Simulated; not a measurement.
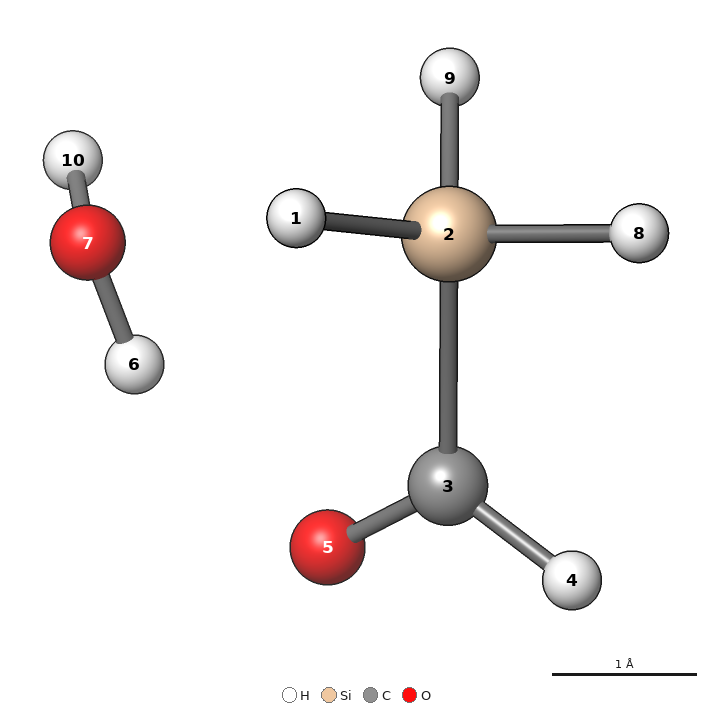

The atoms are numbered. Computed geometry: PBE0-D4/def2-TZVP optimisation.

What are the angles H1–Si2–C3, C3–Si2–H8, C3–Si2–H9, Si2–C3–H4, Si2–C3–O5, H4–C3–O5?

```
    angle  degrees
H1–Si2–C3    111.4
C3–Si2–H8    102.1
C3–Si2–H9    111.5
Si2–C3–H4    115.6
Si2–C3–O5    126.7
 H4–C3–O5    117.7
```

The PBE0-D4/def2-TZVP run behind this (10 atoms in its input) took 86 s on 4 threads of Arm Neoverse V2. The host was shared with other jobs. The program was a development build.
